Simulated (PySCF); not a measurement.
# H$_{5}$N$_{2}$O$_{2}$Si$_{2}$ (SMILES [O]O[SiH]1N[SiH2]N1) (doublet): what the fields show

```tsv
atom	x (Å)	y (Å)	z (Å)
N	0.8566	0.6442	-0.6249
Si	1.0460	-1.0976	-0.5669
N	-0.5486	-1.1198	0.1613
Si	-0.7088	0.5972	0.1005
O	-0.7343	1.3035	1.6948
O	-1.6350	2.2486	1.8405
H	1.4478	1.3933	-0.9522
H	2.1599	-1.6043	0.2902
H	1.1497	-1.7704	-1.8962
H	-1.1322	-1.8563	0.5285
H	-1.8683	1.2329	-0.5654
```

Geometry: PBE0-D3(BJ)/def2-SVP.

All numbers below come from UKS B3LYP, IGLO-III on N O Si, pcH-1 on H, non-relativistic, mean-field spin-orbit, GIAO in PySCF.

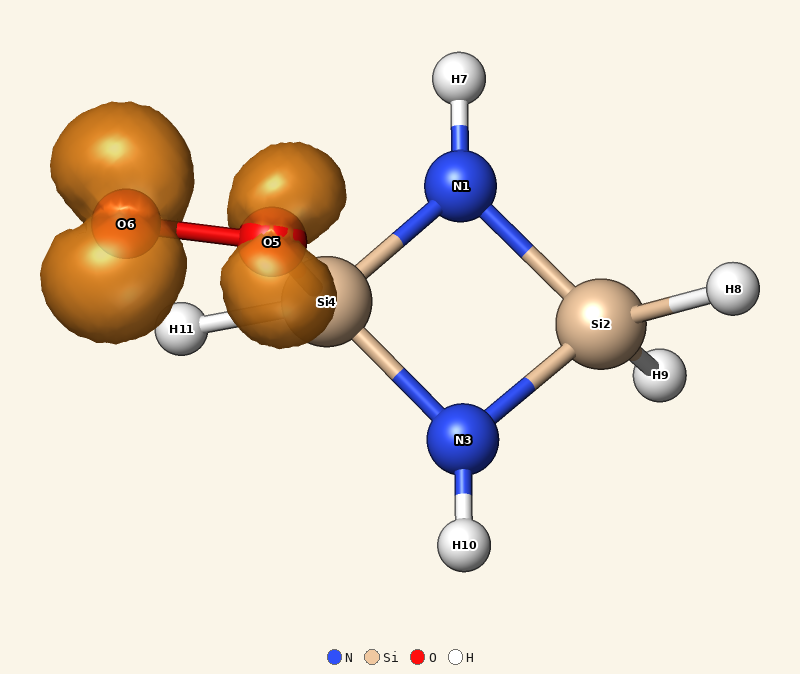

Figure 1. Isosurface of the spin density at +0.05 e/Å³ (orange), seen at a tilt.

Question: Describe the spin distribution.

Answer: The unpaired spin (1 electron) lies mostly on O6 (about 0.7) and O5 (about 0.3), in electrons by Hirshfeld's partition.

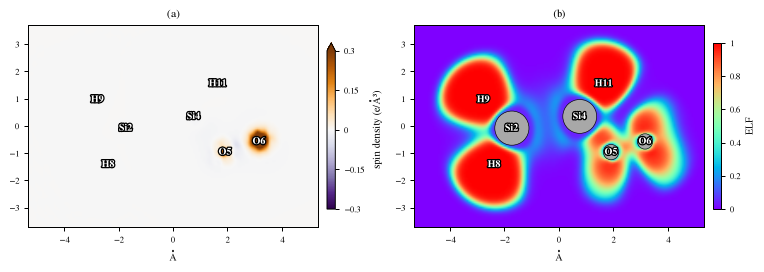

Figure 2. (a) spin density (α minus β); (b) electron localisation function on the plane of atoms O5, Si4 and H11. Grey discs cover the atomic cores in the ELF map.

Question: Interpret the plot.

Answer: Atoms in the plane: Si, O and H. O–O (1.31 Å): the ELF peaks at about 0.80 between the atoms; localised, covalent bonding. Si–O (1.74 Å): the ELF peaks at about 0.90 between the atoms: a polar covalent bond. Si–H (1.48 Å): the ELF climbs to about 1 towards the hydrogen, as it does in any bond to H. The ELF also peaks beside O5 and O6, away from the bonds: non-bonding electrons, paired or unpaired.

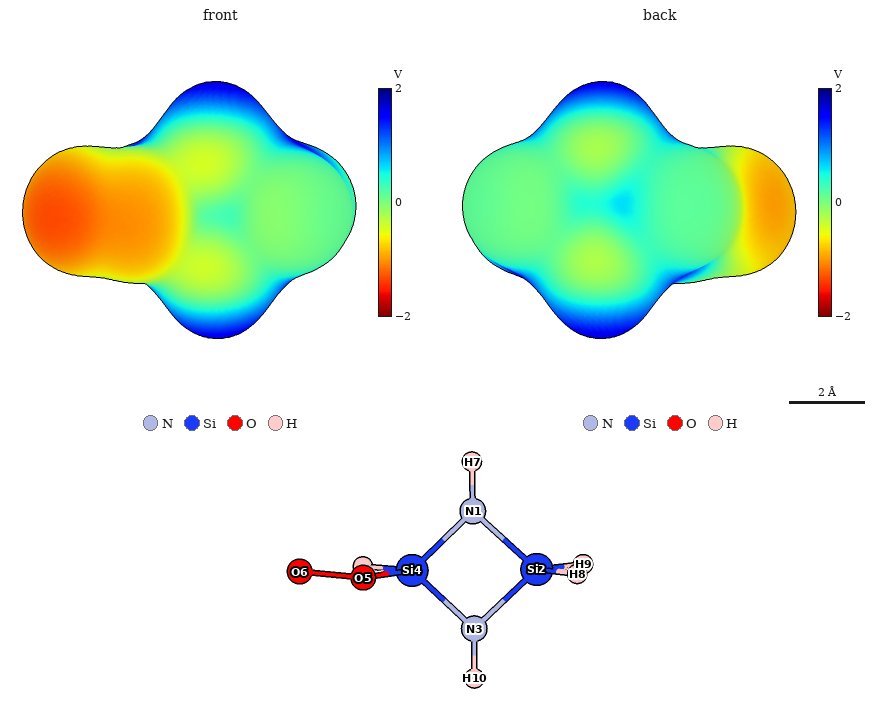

Figure 3. The electrostatic potential painted on the density surface at 0.001 e/bohr³, seen from the front and from behind; red is negative and blue positive. The bare structure is drawn below in the same view.

Question: Which sites attract a positive test charge, and which a negative one?

Answer: A positive charge is drawn to the negative regions and a negative charge to the positive ones. The most negative region (about −1.3 V) lies over O6, the most positive (about +1.7 V) over H7 and H10. O6 is a likely acceptor of a hydrogen bond.

Timing: the PySCF run behind this (11 atoms in its input) needed 73 s (wall time) on one thread of Arm Neoverse V1, with a peak memory of 0.97 GiB. The host was shared, so the time is rough.
